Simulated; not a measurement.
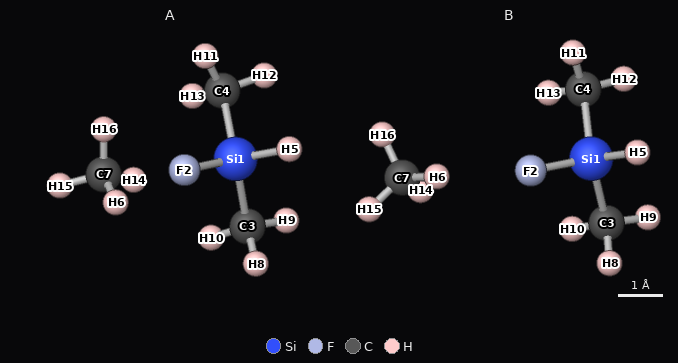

Two geometries of C$_{3}$H$_{11}$FSi, drawn at one scale. One is the start of a relaxation, the other its converged end. A ball-and-stick model, seen face on.

Method: RKS BHLYP/6-31G*. (no spin polarisation; force threshold 0.03 eV/Å; at most 50 steps)

Question: Which geometry has the lower energy?

Answer: Structure B is the relaxed one. The run was meant to prepare an end point of a later path (reaction) calculation, from a guessed geometry; whether the relaxed structure still is that end point isn't judged here. H16 moves most after the best rigid fit: 1.47 Å. By element the largest moves are H 1.47 Å, C 0.93 Å, Si 0.39 Å, F 0.31 Å. Some distances before and after: Si1–F2 1.644 → 1.612 Å, H6–C7 1.075 → 1.085 Å. Among the angles between lasting bonds that change: F2–Si1–C4 112.0° → 108.4°, C3–Si1–H5 107.4° → 110.4°, Si1–C3–H10 114.3° → 111.3°. The energy falls by 0.287 eV in 20 accepted moves (23 points after the start). The largest force component goes from 0.96 to 0.015 eV/Å. The line search rejected the trial steps at points 8, 11, 12 of the run, counted from 0. The forces were under the threshold at step 9 (counted from 0), but the run went on from there. Cost: 68 s on 2 threads of Intel(R) Xeon(R) Platinum 8488C (Sapphire Rapids) (shared host), peak memory 0.26 GiB.
